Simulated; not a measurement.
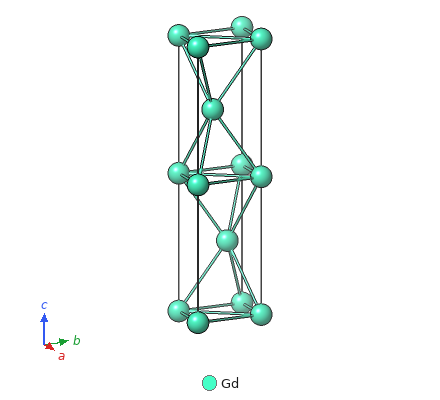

Gd (P6_3/mmc, No. 194): coordinates from a relaxation at fixed volume with DFT PBE, spin-orbit coupling, plane waves, PAW; the starting structure was generated, so it need not be a known form of this composition.

```
Gd
1.0
     3.60386    0.00000    0.00000
    -1.80193    3.12103    0.00000
     0.00000    0.00000   11.63360
Gd
4
Direct
  0.00000 0.00000 0.00000
  0.00000 0.00000 0.50000
  0.33333 0.66667 0.25000
  0.66667 0.33333 0.75000
```

> What will a HAADF-like image along [310] show? Simulation: incoherent imaging, intensity Z^1.7 per atom, probe width 0.62 Å, thin sample. The probe carries 15 % of its weight in a tail 2.5 times as wide. Shot noise was added.

The columns repeat on a rectangular net of 1.18 × 11.63 Å (plane group p2mg). All columns are alike (Gd). The shortest distance between visible columns is 1.18 Å in projection. Along the beam the structure repeats every 9.53 Å (by the cell; the image doesn't show it).

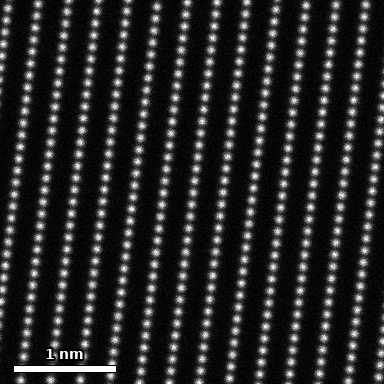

The simulated image.

The PBE fixed-volume relaxation with spin-orbit coupling behind this (4 atoms in its input) took 9.2 min on 4 threads (processor not recorded). The program was a development build.
